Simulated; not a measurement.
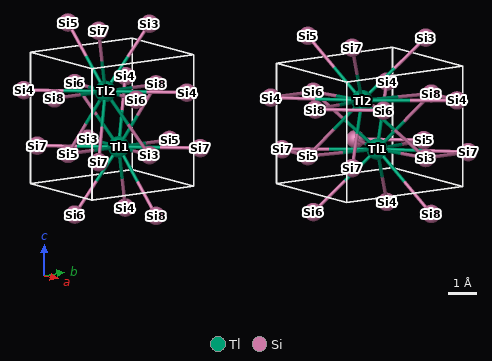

Two geometries of a crystal of TlSi$_{3}$ (built on the Ni3Sn (D0_19)_194 type) (coarse preliminary run), drawn at one scale. One is the start of a relaxation, the other its converged end. Style: ball-and-stick. Shown: the cell of the calculation, slightly off an axis.

Level of theory: DFT PBE, scalar-relativistic, plane waves, PAW. Settings: plane-wave cutoff 420 eV; k-point mesh 3 × 3 × 4; occupations gaussian; smearing width 0.1 eV; no spin polarisation; cell and atoms relaxed; force threshold 0.04 eV/Å; at most 70 steps.

Q: Which of the two is the end point?

A: The right one is the relaxed one. Case: Ni3Sn (D0_19) type (P6_3/mmc, No. 194). After 7 accepted moves (9 points after the start) the energy has fallen by 386 meV per atom. Largest force component: 0.71 eV/Å at the start, 0.016 eV/Å at the end. Pressure: 2.95 GPa at the start and 0.13 GPa at the end. The line search rejected the trial step at point 5 of the run, counted from 0. At 1 point the geometry stayed and the basis and grid were re-selected for the new cell (energy shift of 3.7 meV per atom at most each time). The largest moves relative to the cell, 0.53 Å, are those of Si3, Si4, Si5, Si6, Si7 and Si8. Si8 goes along [2 1 0]. Tl stays in place. Cell: a = b 5.993 → 6.840 Å (+14.1 %), c 4.810 → 4.406 Å (−8.4 %). Volume +19.3 %. Near-neighbour distances that change, for instance: Si3–Si5 2.991 → 4.334 Å, Si3–Si5 (another image) 3.003 → 2.506 Å, Tl1–Si3 2.997 → 3.460 Å, Tl1–Si4 2.961 → 3.334 Å. The space group stays P6_3/mmc (No. 194).

Cost: the PBE cell relaxation behind this (8 atoms in its input) took 30 s on one thread of Arm Neoverse V2, with a peak memory of 0.4 GiB. The command was `dft run input.yaml --threads 1 --pin off --max-ram 2560MiB --backend cpu --events-out ev --progress --plain --runs-dir out`. The host was shared, so the time is rough. The program was a development build.
